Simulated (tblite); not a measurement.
C₂H₈Ge₃O₃: geometry relaxation (part 1 of 2)

System: C₂H₈Ge₃O₃, SMILES O=CO[C](=O)[GeH]([GeH3])[GeH3].
Method: GFN2-xTB geometry optimisation, gas phase (tblite 0.8.0).

It belongs to a series of runs on one base structure; here: C replaced by Ge.

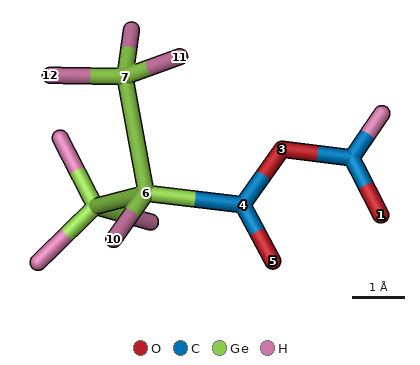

The starting structure (stick view, seen at a tilt; atoms are numbered from 1 in the order of the input). Sticks mark near contacts. Bond lengths as drawn: C–Ge 1.90 Å, C–H 1.10 Å, C–O 1.27 to 1.39 Å, Ge–Ge 2.36 to 2.40 Å and Ge–H 1.54 to 1.57 Å.

**Results in brief**

```csv
quantity,value
outcome,converged
total energy,−716.4656 eV
hardware,"1 CPU thread, shared host"
wall time,0.69 s
peak memory,0.18 GiB
```

**Input file**
```
{"job": {"kind": "relax", "xc": "GFN2-xTB", "basis": "xTB"}, "charge": 0, "multiplicity": 1}
O      3.472000    -1.717400     0.697700
C      3.002100    -0.975600    -0.227100
O      1.772200    -0.379900    -0.120900
C      1.022000    -0.607800     1.031200
O      1.508100    -1.352400     1.935500
Ge    -0.688100     0.204000     1.179700
Ge    -0.604300     2.311500     0.038900
Ge    -2.260500    -1.108300     0.006600
H      3.577900    -0.783000    -1.138600
H     -1.101000     0.508800     2.645800
H      0.749900     2.964300     0.366700
H     -1.827200     3.116600     0.547300
H     -0.716200     2.053200    -1.487300
H     -2.869800    -0.326600    -1.210300
H     -1.571700    -2.334700    -0.610300
H     -3.473100    -1.563700     0.868800
```

The first line tells a small driver script what to run in tblite; the rest is the geometry in Å.

Launch command:
```bash
OMP_NUM_THREADS=1 python <driver script> task.json out
```

**Log**
```
step      E/eV     max force
  0    -715.30620    5.943
  1    -715.47807    8.122
  2    -715.96996    1.691
  3    -716.04615    0.731
  4    -716.14476    1.497
  5    -716.18859    1.942
  6    -716.24494    0.525
  7    -716.28647    0.490
  8    -716.31877    0.910
  9    -716.34562    0.792
 10    -716.37272    0.495
 11    -716.39168    0.373
 12    -716.40367    0.310
 13    -716.41122    0.241
 14    -716.41609    0.178
 15    -716.41875    0.113
 16    -716.42038    0.110
 17    -716.42191    0.098
 18    -716.42360    0.107
 19    -716.42545    0.145
 20    -716.42731    0.157
 21    -716.42881    0.115
 22    -716.42975    0.077
 23    -716.43036    0.067
 24    -716.43097    0.101
 25    -716.43182    0.120
 26    -716.43304    0.110
 27    -716.43454    0.119
 28    -716.43607    0.109
 29    -716.43742    0.098
 30    -716.43849    0.089
 31    -716.43924    0.061
 32    -716.43970    0.057
 33    -716.44007    0.050
 34    -716.44057    0.080
 35    -716.44129    0.092
 36    -716.44220    0.072
 37    -716.44312    0.089
 38    -716.44406    0.105
 39    -716.44520    0.109
 40    -716.44665    0.133
 41    -716.44820    0.108
 42    -716.44938    0.074
 43    -716.45020    0.079
 44    -716.45109    0.095
 45    -716.45235    0.119
 46    -716.45379    0.108
 47    -716.45496    0.095
 48    -716.45575    0.078
 49    -716.45639    0.073
 50    -716.45713    0.095
 51    -716.45803    0.086
 52    -716.45884    0.066
 53    -716.45941    0.070
 54    -716.45982    0.060
 55    -716.46023    0.069
 56    -716.46061    0.054
 57    -716.46087    0.040
 58    -716.46099    0.022
 59    -716.46106    0.019
 60    -716.46114    0.025
 61    -716.46124    0.037
 62    -716.46141    0.055
 63    -716.46166    0.065
 64    -716.46198    0.054
 65    -716.46227    0.036
 66    -716.46247    0.030
 67    -716.46259    0.026
 68    -716.46270    0.027
 69    -716.46283    0.028
 70    -716.46301    0.033
 71    -716.46319    0.038
 72    -716.46334    0.035
 73    -716.46346    0.027
 74    -716.46357    0.023
 75    -716.46367    0.025
 76    -716.46378    0.032
 77    -716.46391    0.040
 78    -716.46413    0.048
 79    -716.46448    0.056
 80    -716.46490    0.050
 81    -716.46516    0.033
 82    -716.46525    0.015
 83    -716.46528    0.014
 84    -716.46531    0.014
 85    -716.46535    0.021
 86    -716.46542    0.029
 87    -716.46550    0.027
 88    -716.46555    0.016
 89    -716.46556    0.006
```

**Trajectory as extended XYZ (Å, eV, eV/Å), 14 of the 90 frames kept, from step=0 to step=89**
```
16
Properties=species:S:1:pos:R:3:forces:R:3 step=0 energy=-715.30620
O     3.4720   -1.7174    0.6977   -1.2890   3.1460  -4.6500
C     3.0021   -0.9756   -0.2271    1.1920  -3.1300   4.7670
O     1.7722   -0.3799   -0.1209    0.3710  -0.2170  -0.0570
C     1.0220   -0.6078    1.0312    3.6000  -3.4920   3.1880
O     1.5081   -1.3524    1.9355   -2.6560   2.8940  -2.7400
Ge   -0.6881    0.2040    1.1797   -0.9730   1.2140  -0.0220
Ge   -0.6043    2.3115    0.0389    0.0580  -0.2360   0.0410
Ge   -2.2605   -1.1083    0.0066   -0.6730  -0.4560  -0.3720
H     3.5779   -0.7830   -1.1386   -0.5230   0.2610   0.0020
H    -1.1010    0.5088    2.6458    0.3680  -0.4420  -0.3580
H     0.7499    2.9643    0.3667   -0.5690   0.1330  -0.2770
H    -1.8272    3.1166    0.5473    0.6340  -0.0390  -0.4060
H    -0.7162    2.0532   -1.4873    0.0340   0.3770   0.5890
H    -2.8698   -0.3266   -1.2103    0.2750  -0.3520   0.5830
H    -1.5717   -2.3347   -0.6103   -0.3430   0.2440   0.1560
H    -3.4731   -1.5637    0.8688    0.4930   0.0940  -0.4450
16
Properties=species:S:1:pos:R:3:forces:R:3 step=7 energy=-716.28647
O     3.5661   -1.7204    0.6067   -0.1510   0.2820  -0.3710
C     3.0203   -1.0108   -0.1751    0.2000  -0.2360   0.2120
O     1.7979   -0.4311   -0.0548   -0.0500  -0.0430   0.2410
C     1.0552   -0.6412    1.1028    0.0360  -0.3270   0.3310
O     1.4277   -1.3389    1.9955   -0.1120   0.1560  -0.0290
Ge   -0.7166    0.2479    1.1221    0.1720  -0.2670   0.1200
Ge   -0.5933    2.3089    0.0418    0.0400  -0.0410   0.0360
Ge   -2.2866   -1.1319   -0.0058    0.1640   0.0540   0.1410
H     3.4541   -0.7142   -1.1467   -0.1360   0.0850  -0.0290
H    -1.0390    0.4305    2.5950    0.0850  -0.1490  -0.0850
H     0.6658    3.0131    0.3166    0.2920   0.3360   0.0050
H    -1.7273    3.1431    0.4720   -0.2130   0.3670   0.0200
H    -0.7119    2.1254   -1.4145   -0.0160   0.0780  -0.3850
H    -2.8507   -0.3744   -1.1492   -0.1410   0.1130  -0.2210
H    -1.6330   -2.3212   -0.5942    0.0300  -0.2780  -0.1050
H    -3.4362   -1.5758    0.8114   -0.2000  -0.1330   0.1180
16
Properties=species:S:1:pos:R:3:forces:R:3 step=14 energy=-716.41609
O     3.6404   -1.7230    0.5317    0.0020  -0.0160   0.0380
C     3.0187   -1.0068   -0.1745    0.0160  -0.0290  -0.0130
O     1.7933   -0.4750    0.0478   -0.0650  -0.0310   0.0550
C     1.0605   -0.7099    1.1965   -0.0800   0.0610   0.1090
O     1.4108   -1.3698    2.1207    0.1510  -0.0380  -0.0870
Ge   -0.6824    0.2179    1.0997   -0.0780   0.0050   0.0240
Ge   -0.5717    2.3570    0.0259    0.0220   0.0200  -0.0010
Ge   -2.2962   -1.1652   -0.0155    0.0980   0.0280   0.0450
H     3.3449   -0.6493   -1.1645    0.0420   0.0400  -0.0850
H    -0.9901    0.3351    2.5793   -0.0830   0.0210  -0.0040
H     0.6835    3.1365    0.2775   -0.0020   0.0010  -0.0390
H    -1.7068    3.2563    0.4249    0.0330  -0.0180   0.0020
H    -0.7057    2.2014   -1.4630    0.0440   0.0430   0.0300
H    -2.8734   -0.3866   -1.1601   -0.0500  -0.0410  -0.0550
H    -1.6742   -2.3901   -0.6115   -0.0460  -0.0370  -0.0330
H    -3.4592   -1.6197    0.8088   -0.0030  -0.0090   0.0140
16
Properties=species:S:1:pos:R:3:forces:R:3 step=21 energy=-716.42881
O     3.6377   -1.7163    0.5221   -0.0030  -0.0310   0.0340
C     3.0052   -1.0050   -0.1791    0.0040   0.0430  -0.0280
O     1.7757   -0.4820    0.0534   -0.0190   0.0110   0.0200
C     1.0712   -0.7113    1.2241   -0.0470  -0.0070  -0.0160
O     1.4568   -1.3850    2.1226   -0.0350   0.0460   0.0240
Ge   -0.6833    0.2221    1.1172    0.0610  -0.0810  -0.0540
Ge   -0.5565    2.3603    0.0300    0.0250   0.0620  -0.0240
Ge   -2.2840   -1.1701   -0.0185    0.0040  -0.0250  -0.0260
H     3.3314   -0.6363   -1.1664   -0.0160   0.0250  -0.0640
H    -1.0437    0.3418    2.5841   -0.0590   0.0260   0.0250
H     0.6956    3.1536    0.2579    0.0080  -0.0230   0.0240
H    -1.6916    3.2632    0.4250    0.0350  -0.0280   0.0140
H    -0.6813    2.2294   -1.4618    0.0110  -0.0220   0.0240
H    -2.8920   -0.4209   -1.1725    0.0040  -0.0070   0.0050
H    -1.7016   -2.4121   -0.6265    0.0070   0.0040   0.0140
H    -3.4472   -1.6225    0.8120    0.0170   0.0070   0.0280
16
Properties=species:S:1:pos:R:3:forces:R:3 step=27 energy=-716.43454
O     3.6268   -1.7096    0.5117    0.0550   0.0370  -0.0990
C     2.9983   -0.9930   -0.1891   -0.0720  -0.0200   0.0260
O     1.7666   -0.4795    0.0585   -0.0440   0.0290  -0.0230
C     1.0656   -0.7162    1.2322    0.0260   0.0670   0.0060
O     1.4618   -1.3682    2.1410    0.0020  -0.0080   0.0080
Ge   -0.6846    0.2112    1.1086   -0.0110   0.0620   0.0070
Ge   -0.5321    2.3607    0.0332    0.0110  -0.0460   0.0260
Ge   -2.2763   -1.1811   -0.0257   -0.0530  -0.0250  -0.0400
H     3.3108   -0.6202   -1.1848   -0.0140  -0.0370   0.1060
H    -1.1000    0.3562    2.5674    0.0190  -0.0190  -0.0620
H     0.7169    3.1538    0.2650    0.0300  -0.0220   0.0270
H    -1.6666    3.2550    0.4373    0.0040   0.0070   0.0150
H    -0.6607    2.2316   -1.4548    0.0110  -0.0060  -0.0310
H    -2.9001   -0.4428   -1.1784    0.0070  -0.0080   0.0110
H    -1.7075   -2.4302   -0.6291    0.0200  -0.0070   0.0130
H    -3.4265   -1.6187    0.8303    0.0090  -0.0030   0.0120
16
Properties=species:S:1:pos:R:3:forces:R:3 step=34 energy=-716.44057
O     3.6283   -1.6974    0.4805   -0.0220  -0.0070   0.0310
C     2.9744   -0.9819   -0.1968   -0.0070   0.0270  -0.0340
O     1.7455   -0.4736    0.0687    0.0200   0.0190  -0.0200
C     1.0577   -0.6987    1.2530    0.0240  -0.0310  -0.0310
O     1.4663   -1.3432    2.1611    0.0150   0.0030   0.0480
Ge   -0.6939    0.2084    1.0908   -0.0450   0.0590   0.0290
Ge   -0.5008    2.3573    0.0358   -0.0080  -0.0370   0.0140
Ge   -2.2755   -1.2004   -0.0388   -0.0170   0.0020  -0.0040
H     3.2721   -0.6011   -1.1910   -0.0240   0.0050  -0.0030
H    -1.1537    0.3627    2.5312    0.0240  -0.0120  -0.0030
H     0.7528    3.1382    0.2860    0.0190  -0.0380   0.0100
H    -1.6304    3.2498    0.4550    0.0000   0.0270  -0.0070
H    -0.6295    2.2345   -1.4530    0.0180   0.0250  -0.0220
H    -2.9122   -0.4694   -1.1884   -0.0010  -0.0300   0.0090
H    -1.7050   -2.4563   -0.6261    0.0040   0.0010   0.0050
H    -3.4035   -1.6202    0.8555    0.0010  -0.0120  -0.0250
16
Properties=species:S:1:pos:R:3:forces:R:3 step=41 energy=-716.44820
O     3.5934   -1.6720    0.4522   -0.0330   0.0240  -0.0260
C     2.9315   -0.9521   -0.2140    0.0310  -0.0060   0.0200
O     1.7112   -0.4406    0.0743    0.0040  -0.0410  -0.0110
C     1.0422   -0.6744    1.2692    0.0130   0.0510   0.0470
O     1.4873   -1.2757    2.1905   -0.0480   0.0270  -0.0570
Ge   -0.7218    0.2112    1.0852   -0.0340  -0.0990  -0.0280
Ge   -0.4701    2.3445    0.0340    0.0160   0.0350  -0.0250
Ge   -2.2782   -1.2249   -0.0497    0.0360  -0.0150   0.0620
H     3.2068   -0.5730   -1.2140    0.0230   0.0010  -0.0280
H    -1.1948    0.3614    2.5156   -0.0150   0.0150   0.0610
H     0.8253    3.0320    0.3391   -0.0040   0.0190   0.0040
H    -1.5676    3.2760    0.4643    0.0550   0.0170  -0.0400
H    -0.5557    2.2729   -1.4658   -0.0060   0.0000   0.0640
H    -2.9418   -0.5433   -1.2071   -0.0080   0.0270  -0.0430
H    -1.6873   -2.4820   -0.6074    0.0240  -0.0220  -0.0130
H    -3.3880   -1.6510    0.8571   -0.0530  -0.0340   0.0140
```

Hardware: one thread of Arm Neoverse V2. The machine was shared with other jobs.
